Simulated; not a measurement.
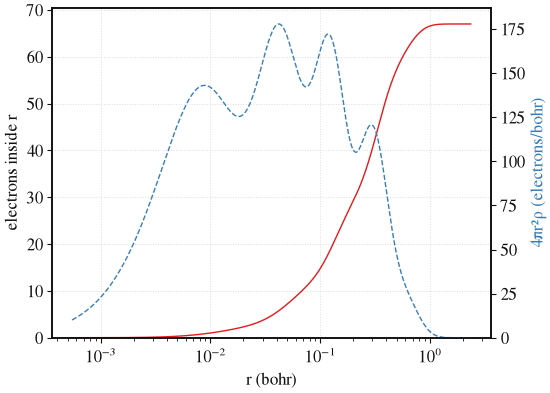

U²⁵⁺ (Z = 92, 67 electrons) in the configuration [Kr] 4d10 4f14 5s2 5p5 (5p1/2: 2, 5p3/2: 3). All numbers are computed, not measured: Dirac Kohn-Sham, LB94 model potential, spin-unpolarised, spherical densities, finite nucleus (the in-house radial solver).

```
Z 92
configuration [Kr] 4d10 4f14 5s2 5p5 6s0 5d0
relativity Dirac
functional lda,pw
spin unpolarised
j_filling energy
nucleus finite rms 5.8571 fm
c 137.035999084
```

The plot shows the number of electrons inside radius r (solid) and the radial density 4πr²ρ (dashed).

### Read the plot.

The count levels off at 67 electrons. Half of them lie within 0.240 bohr, 90 % within 0.575 bohr and 99 % within 0.947 bohr. The radial density has minima at 0.0180, 0.0743 and 0.212 bohr, where the count stands at 2.1, 10.9 and 30.4; these part the shells that the density resolves.

Run time: the run behind this took 0.31 s on one thread (processor not recorded).
